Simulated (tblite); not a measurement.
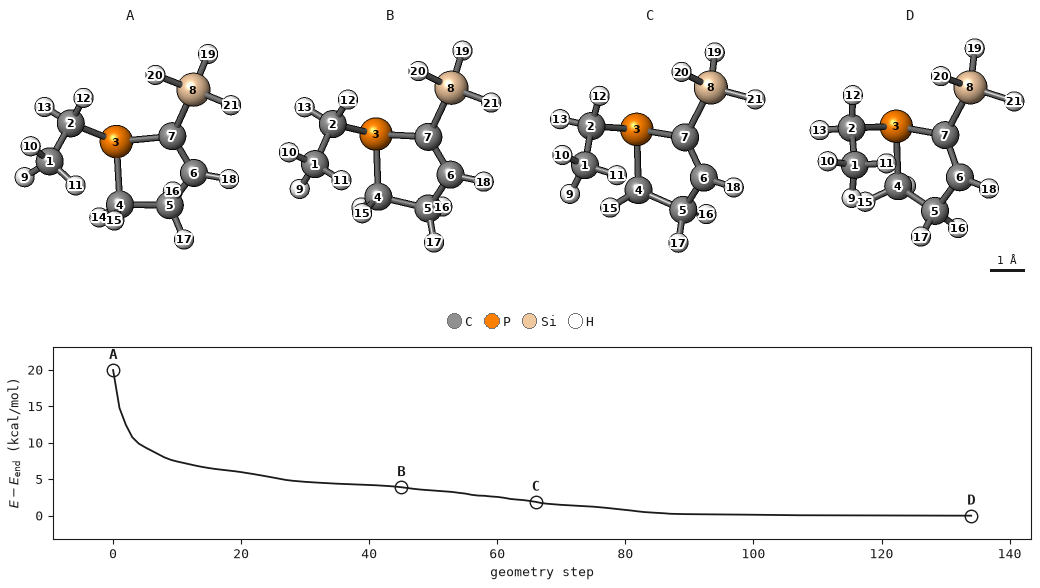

Frames of a relaxation of C$_{6}$H$_{13}$PSi, marked on the history of the run. A ball-and-stick model, seen at a tilt.

Theory: GFN2-xTB geometry optimisation, gas phase (tblite). 

Q: What happens along the run?

A: The energy falls by 20.0 kcal/mol in 134 geometry steps. The atom that moves furthest after the best rigid fit is H15 (1.91 Å). By element the largest moves are H 1.91 Å, C 0.92 Å, P 0.52 Å, Si 0.12 Å. Among the contacts that change: C5–H16 1.130 → 1.093 Å, C7–Si8 1.845 → 1.879 Å, C5–C6 1.463 → 1.495 Å, C6–H18 1.113 → 1.082 Å. Bond angles that change, for instance: P3–C4–C5 94.5° → 109.2°, C2–P3–C7 111.9° → 98.8°, C2–P3–C4 111.0° → 101.9°. Among other motions, torsion angles change about C4–C5 by about 55°, C2–P3 by about 45°, C5–C6 by about 40°. From step 0 to 45: H atoms move most (0.59 Å), energy −16.1 kcal/mol. From step 45 to 66: H15 moves most (0.80 Å), energy −2.01 kcal/mol. From step 66 to 134: H9 moves most (0.68 Å), energy −1.89 kcal/mol.

```
step  E − E(0), kcal/mol
   0                0.00
   1               -5.21
   2               -7.52
   3               -9.22
   4              -10.08
   5              -10.60
   6              -11.05
   7              -11.52
   8              -11.97
   9              -12.31
  10              -12.54
  17              -13.68
  23              -14.43
  30              -15.34
  36              -15.62
  43              -15.91
  49              -16.46
  56              -17.11
  62              -17.67
  69              -18.43
  75              -18.74
  82              -19.39
  88              -19.74
  95              -19.80
 101              -19.86
 108              -19.92
 114              -19.94
 121              -19.95
 127              -19.97
 134              -19.97
```

The GFN2-xTB geometry optimisation behind this (21 atoms in its input) took 0.99 s (wall time) on one thread of Arm Neoverse V2, with a peak memory of 0.18 GiB. The host was shared with other jobs.
